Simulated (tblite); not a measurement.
## C$_{3}$H$_{10}$N$_{3}$Si$_{2}$: geometry relaxation

C$_{3}$H$_{10}$N$_{3}$Si$_{2}$, multiplicity 2, SMILES NCC#C[Si](N)[SiH2]N, computed with GFN2-xTB geometry optimisation, gas phase (tblite 0.8.0).

It belongs to a series of runs on one base structure; here: H removed from Si.

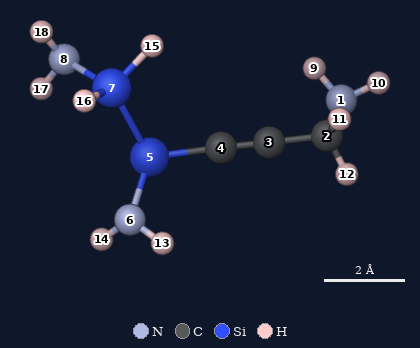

Figure 1. The input geometry (ball-and-stick view, seen at a tilt; atoms are numbered from 1 in the order of the input).

### Summary

- outcome: converged
- total energy: −643.0859 eV
- hardware: 1 CPU thread, shared host
- wall time: 1.3 s
- peak memory: 0.18 GiB

### The input
```
{"job": {"kind": "relax", "xc": "GFN2-xTB", "basis": "xTB"}, "charge": 0, "multiplicity": 2}
N      3.703100     0.385900    -1.150900
C      3.132700    -0.791200    -0.532800
C      1.673600    -0.667200    -0.610400
C      0.466400    -0.539000    -0.714400
Si    -1.337500    -0.394300    -0.859000
N     -2.131200    -1.996200    -0.876600
Si    -2.038000     0.932200     0.760800
N     -3.020200     2.254100     0.041700
H      3.173300     1.227800    -0.825300
H      4.685400     0.531400    -0.825000
H      3.450100    -0.874500     0.522000
H      3.463100    -1.697900    -1.050400
H     -1.446000    -2.783900    -0.890400
H     -2.879700    -2.076800    -1.589000
H     -0.876900     1.585800     1.426800
H     -2.848000     0.253100     1.777700
H     -3.682900     1.885300    -0.674300
H     -3.496200     2.771600     0.793000
```

The first line tells a small driver script what to run in tblite; the rest is the geometry in Å.

Launched with:
```bash
OMP_NUM_THREADS=1 python <driver script> task.json out
```

### Log
```
step      E/eV     max force
  0    -642.60840    1.896
  1    -642.80502    2.424
  2    -642.79187    3.962
  3    -642.90288    0.538
  4    -642.92452    0.432
  5    -642.96760    0.847
  6    -642.98258    0.435
  7    -642.99547    0.265
  8    -643.00750    0.484
  9    -643.01976    0.533
 10    -643.02693    0.266
 11    -643.03096    0.229
 12    -643.03435    0.238
 13    -643.03729    0.254
 14    -643.03922    0.128
 15    -643.04060    0.100
 16    -643.04193    0.157
 17    -643.04358    0.198
 18    -643.04534    0.142
 19    -643.04681    0.100
 20    -643.04799    0.087
 21    -643.04924    0.150
 22    -643.05088    0.156
 23    -643.05296    0.168
 24    -643.05517    0.161
 25    -643.05698    0.097
 26    -643.05811    0.104
 27    -643.05892    0.064
 28    -643.05985    0.077
 29    -643.06102    0.115
 30    -643.06226    0.137
 31    -643.06324    0.104
 32    -643.06396    0.092
 33    -643.06468    0.101
 34    -643.06571    0.117
 35    -643.06701    0.134
 36    -643.06804    0.097
 37    -643.06883    0.107
 38    -643.06976    0.146
 39    -643.07095    0.117
 40    -643.07265    0.070
 41    -643.07303    0.053
 42    -643.07351    0.055
 43    -643.07405    0.057
 44    -643.07486    0.058
 45    -643.07560    0.056
 46    -643.07619    0.059
 47    -643.07682    0.094
 48    -643.07751    0.079
 49    -643.07832    0.052
 50    -643.07862    0.035
 51    -643.07873    0.033
 52    -643.07888    0.028
 53    -643.07905    0.033
 54    -643.07922    0.033
 55    -643.07941    0.039
 56    -643.07961    0.039
 57    -643.07984    0.033
 58    -643.08004    0.035
 59    -643.08018    0.025
 60    -643.08027    0.025
 61    -643.08037    0.026
 62    -643.08050    0.032
 63    -643.08067    0.038
 64    -643.08085    0.030
 65    -643.08101    0.030
 66    -643.08114    0.031
 67    -643.08125    0.029
 68    -643.08134    0.023
 69    -643.08143    0.037
 70    -643.08153    0.032
 71    -643.08166    0.033
 72    -643.08175    0.036
 73    -643.08189    0.042
 74    -643.08203    0.043
 75    -643.08220    0.040
 76    -643.08239    0.041
 77    -643.08262    0.056
 78    -643.08285    0.053
 79    -643.08302    0.033
 80    -643.08314    0.040
 81    -643.08327    0.028
 82    -643.08341    0.037
 83    -643.08354    0.032
 84    -643.08363    0.027
 85    -643.08368    0.033
 86    -643.08373    0.018
 87    -643.08379    0.021
 88    -643.08386    0.021
 89    -643.08391    0.024
 90    -643.08395    0.022
 91    -643.08400    0.020
 92    -643.08407    0.023
 93    -643.08414    0.027
 94    -643.08424    0.024
 95    -643.08436    0.024
 96    -643.08449    0.026
 97    -643.08460    0.024
 98    -643.08466    0.015
 99    -643.08469    0.010
100    -643.08471    0.011
101    -643.08473    0.011
102    -643.08476    0.013
103    -643.08479    0.016
104    -643.08483    0.015
105    -643.08488    0.018
106    -643.08493    0.022
107    -643.08497    0.027
108    -643.08502    0.023
109    -643.08506    0.023
110    -643.08511    0.018
111    -643.08516    0.024
112    -643.08522    0.022
113    -643.08527    0.018
114    -643.08532    0.020
115    -643.08537    0.019
116    -643.08543    0.021
117    -643.08547    0.015
118    -643.08550    0.013
119    -643.08553    0.017
120    -643.08558    0.025
121    -643.08564    0.024
122    -643.08570    0.017
123    -643.08573    0.015
124    -643.08575    0.016
125    -643.08578    0.017
126    -643.08581    0.017
127    -643.08584    0.014
128    -643.08587    0.013
129    -643.08589    0.013
130    -643.08590    0.012
131    -643.08592    0.009
```

### Trajectory as extended XYZ (Å, eV, eV/Å), 6 of the 132 frames kept, from step=0 to step=131
```
18
Properties=species:S:1:pos:R:3:forces:R:3 step=0 energy=-642.60840
N     3.7031    0.3859   -1.1509    0.8210   1.4820   0.3320
C     3.1327   -0.7912   -0.5328   -0.6170   0.1400   0.3700
C     1.6736   -0.6672   -0.6104   -0.4500  -0.3490  -0.0800
C     0.4664   -0.5390   -0.7144    1.4930  -0.4290   0.1730
Si   -1.3375   -0.3943   -0.8590   -0.5670  -0.9930  -1.1140
N    -2.1312   -1.9962   -0.8766    0.7130   0.1520  -0.5290
Si   -2.0380    0.9322    0.7608   -0.7480   1.6350   0.6010
N    -3.0202    2.2541    0.0417    0.0180  -1.2970   0.3270
H     3.1733    1.2278   -0.8253    0.5360  -0.8530  -0.3920
H     4.6854    0.5314   -0.8250   -0.9110  -0.2220  -0.4160
H     3.4501   -0.8745    0.5220   -0.2190  -0.1900   0.1430
H     3.4631   -1.6979   -1.0504    0.0000   0.0640  -0.1360
H    -1.4460   -2.7839   -0.8904   -1.1790   0.7950  -0.2330
H    -2.8797   -2.0768   -1.5890    0.9350  -0.3430   0.7270
H    -0.8769    1.5858    1.4268   -0.4290  -0.0510  -0.0930
H    -2.8480    0.2531    1.7777   -0.0010  -0.0100   0.2410
H    -3.6829    1.8853   -0.6743    0.5200   0.7640   1.0080
H    -3.4962    2.7716    0.7930    0.0850  -0.2960  -0.9300
18
Properties=species:S:1:pos:R:3:forces:R:3 step=26 energy=-643.05811
N     3.7176    0.4130   -1.1448   -0.0300  -0.0220   0.0090
C     3.1301   -0.7810   -0.5376    0.0450   0.0100   0.0070
C     1.6847   -0.7555   -0.6903   -0.0500   0.0380   0.0300
C     0.4793   -0.6627   -0.7309    0.0990  -0.0320   0.0050
Si   -1.3308   -0.3438   -0.9013    0.0130   0.0130   0.0430
N    -2.0428   -1.9337   -0.9492    0.0150   0.0160  -0.0200
Si   -2.1148    0.9025    0.8532    0.0180   0.0380  -0.0200
N    -3.0432    2.1267    0.0634    0.0100   0.0170  -0.0480
H     3.2449    1.2363   -0.7877    0.0210   0.0570  -0.0210
H     4.7022    0.4846   -0.9090   -0.0200  -0.0290  -0.0070
H     3.3561   -0.8670    0.5436   -0.0040  -0.0390  -0.0030
H     3.5523   -1.6589   -1.0425   -0.0430   0.0170  -0.0050
H    -1.4450   -2.7419   -1.0034    0.0140   0.0000  -0.0230
H    -2.8867   -2.0949   -1.4721   -0.0350  -0.0070   0.0270
H    -1.0566    1.6702    1.5204    0.0200  -0.0140   0.0040
H    -2.8481    0.2354    1.9478   -0.0410  -0.0260   0.0120
H    -3.7149    1.8798   -0.6439   -0.0410  -0.0130   0.0070
H    -3.3930    2.8974    0.6079    0.0080  -0.0210   0.0050
18
Properties=species:S:1:pos:R:3:forces:R:3 step=52 energy=-643.07888
N     3.7501    0.4083   -1.1536   -0.0020   0.0020   0.0130
C     3.1607   -0.7754   -0.5312    0.0160   0.0000  -0.0040
C     1.7113   -0.7238   -0.6221    0.0170  -0.0010  -0.0070
C     0.5041   -0.6619   -0.6412    0.0090  -0.0220  -0.0120
Si   -1.2992   -0.3389   -0.8544   -0.0110   0.0070   0.0030
N    -1.9932   -1.9336   -0.9522    0.0010   0.0040   0.0110
Si   -2.1787    0.8937    0.8580    0.0260   0.0020  -0.0100
N    -3.0810    2.1021    0.0087   -0.0030   0.0060   0.0080
H     3.3535    1.2497   -0.7485   -0.0040   0.0040   0.0010
H     4.7529    0.4247   -1.0001   -0.0060  -0.0110  -0.0040
H     3.4386   -0.8954    0.5345    0.0000   0.0070  -0.0060
H     3.5290   -1.6528   -1.0763   -0.0070  -0.0140   0.0020
H    -1.4336   -2.7053   -1.2752    0.0050   0.0120  -0.0040
H    -2.9514   -2.0540   -1.2365    0.0120   0.0030   0.0090
H    -1.1324    1.6617    1.5431   -0.0180   0.0040  -0.0050
H    -2.9541    0.2450    1.9379   -0.0190   0.0020  -0.0020
H    -3.8522    1.8240   -0.5763    0.0000  -0.0030  -0.0070
H    -3.3332    2.9382    0.5090   -0.0180  -0.0010   0.0150
18
Properties=species:S:1:pos:R:3:forces:R:3 step=79 energy=-643.08302
N     3.7744    0.3812   -1.1659    0.0080   0.0040  -0.0030
C     3.1799   -0.7986   -0.5428    0.0040   0.0040   0.0070
C     1.7316   -0.7244   -0.6323    0.0170  -0.0230   0.0030
C     0.5266   -0.6348   -0.6479   -0.0110   0.0040   0.0020
Si   -1.2752   -0.2959   -0.8497   -0.0100  -0.0070   0.0050
N    -1.9538   -1.8981   -0.9292   -0.0280   0.0140   0.0100
Si   -2.1980    0.9112    0.8589    0.0140  -0.0030  -0.0040
N    -3.1231    2.1071    0.0168   -0.0040   0.0050   0.0010
H     3.3861    1.2220   -0.7512    0.0160   0.0090  -0.0130
H     4.7788    0.3902   -1.0249    0.0040  -0.0110   0.0060
H     3.4570   -0.9185    0.5226    0.0030   0.0020   0.0120
H     3.5376   -1.6835   -1.0831   -0.0100   0.0120  -0.0190
H    -1.4195   -2.6569   -1.3181    0.0090   0.0160   0.0000
H    -2.9336   -2.0230   -1.1228    0.0060  -0.0090  -0.0060
H    -1.1938    1.6983    1.5836   -0.0170  -0.0060  -0.0030
H    -2.9867    0.2183    1.9013   -0.0030   0.0000   0.0100
H    -3.8331    1.8179   -0.6363   -0.0010  -0.0070  -0.0080
H    -3.4639    2.8939    0.5446    0.0040  -0.0030   0.0010
18
Properties=species:S:1:pos:R:3:forces:R:3 step=105 energy=-643.08488
N     3.8218    0.3570   -1.1841    0.0000  -0.0020   0.0000
C     3.1923   -0.8041   -0.5594   -0.0010  -0.0010   0.0060
C     1.7449   -0.7004   -0.6322   -0.0020   0.0030  -0.0090
C     0.5402   -0.6009   -0.6264   -0.0070  -0.0030   0.0040
Si   -1.2648   -0.2702   -0.8159    0.0020   0.0110   0.0000
N    -1.9406   -1.8729   -0.9122   -0.0050   0.0160   0.0070
Si   -2.2297    0.9167    0.8821   -0.0070   0.0070  -0.0070
N    -3.1600    2.0924    0.0174   -0.0090   0.0070  -0.0050
H     3.4629    1.2129   -0.7742   -0.0070  -0.0010   0.0030
H     4.8250    0.3314   -1.0366    0.0060   0.0000  -0.0110
H     3.4746   -0.9351    0.5034    0.0130  -0.0060   0.0080
H     3.5198   -1.6955   -1.1084   -0.0010   0.0010   0.0030
H    -1.4061   -2.6176   -1.3269    0.0070  -0.0070  -0.0010
H    -2.9212   -1.9969   -1.1023    0.0030  -0.0080  -0.0060
H    -1.2619    1.7258    1.6303   -0.0020  -0.0060   0.0000
H    -3.0301    0.2104    1.9072    0.0030  -0.0040   0.0030
H    -3.8263    1.7923   -0.6758    0.0020  -0.0070   0.0030
H    -3.5497    2.8612    0.5377    0.0050   0.0000   0.0030
18
Properties=species:S:1:pos:R:3:forces:R:3 step=131 energy=-643.08592
N     3.8326    0.3330   -1.2041    0.0000  -0.0020   0.0030
C     3.2001   -0.8158   -0.5601    0.0010  -0.0010   0.0010
C     1.7529   -0.6906   -0.6096    0.0090   0.0010   0.0000
C     0.5499   -0.5717   -0.5900   -0.0010   0.0010  -0.0010
Si   -1.2530   -0.2395   -0.7960    0.0000   0.0020  -0.0040
N    -1.9171   -1.8457   -0.9143    0.0010   0.0010   0.0000
Si   -2.2602    0.9261    0.8917    0.0050   0.0020   0.0070
N    -3.1999    2.0892    0.0202   -0.0030  -0.0020  -0.0020
H     3.5133    1.1946   -0.7737    0.0010  -0.0020  -0.0040
H     4.8407    0.2806   -1.1029   -0.0030   0.0030   0.0000
H     3.5034   -0.9470    0.4973   -0.0020   0.0000  -0.0010
H     3.5032   -1.7142   -1.1116   -0.0040   0.0000   0.0030
H    -1.3559   -2.5906   -1.2922    0.0000  -0.0010  -0.0030
H    -2.8849   -1.9794   -1.1556   -0.0010  -0.0020  -0.0010
H    -1.3132    1.7469    1.6537   -0.0030  -0.0010   0.0000
H    -3.0581    0.2003    1.9053    0.0010   0.0030   0.0010
H    -3.8613    1.7759   -0.6718   -0.0040   0.0000  -0.0020
H    -3.6011    2.8542    0.5372    0.0020  -0.0010   0.0020
```

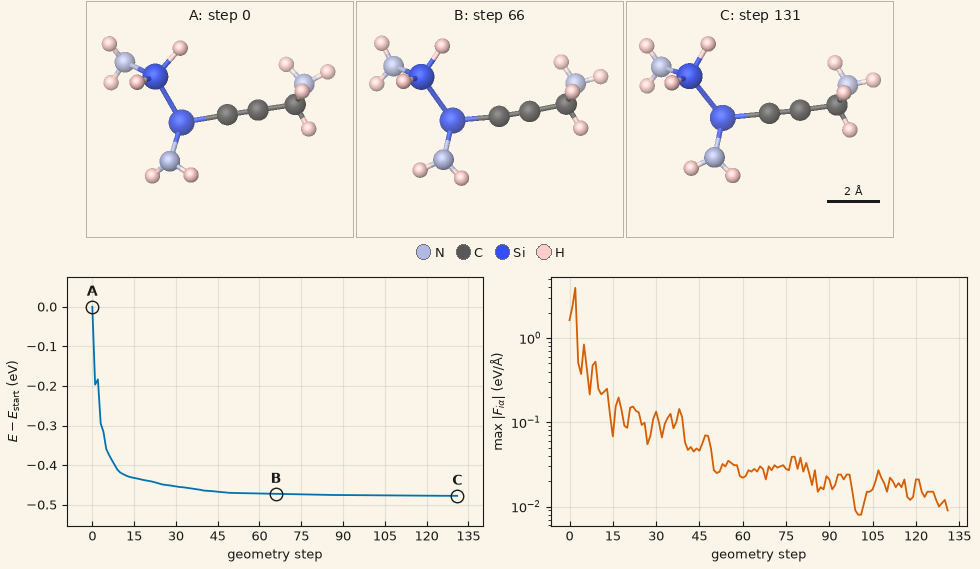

Figure 2. Frames of the relaxation (ball-and-stick view, seen at a tilt) above the curves, on which the letters mark them (steps are counted from 0).

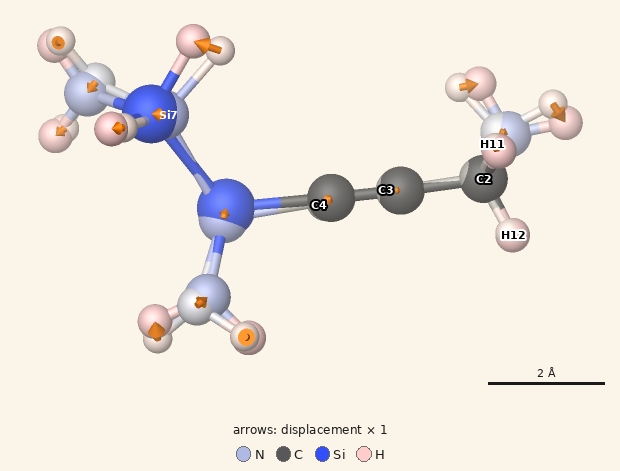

Figure 3. Start (faint) and end (solid) with the displacements as orange arrows, at true length (ball-and-stick view, seen at a tilt). The two geometries are laid on each other by the best rigid fit. Over 131 geometry steps the energy falls by 0.478 eV. Largest force component: 1.6 eV/Å at the start, 0.009 eV/Å at the end. The atom that moves furthest after the best rigid fit is H15 (0.52 Å). By element the largest moves are H 0.52 Å, N 0.26 Å, Si 0.26 Å, C 0.15 Å. Among the contacts that change: Si5–Si7 2.208 → 2.285 Å, Si7–N8 1.797 → 1.731 Å, Si5–N6 1.788 → 1.742 Å, N6–H13 1.044 → 1.006 Å. Among the angles that change: C4–Si5–N6 111.7° → 102.4°, Si7–N8–H18 109.3° → 117.9°, C4–Si5–Si7 107.7° → 116.1°. (Atoms are counted from 1 in the order of the input.)

Hardware used: one thread of AMD EPYC 7B13. The machine was shared with other jobs.
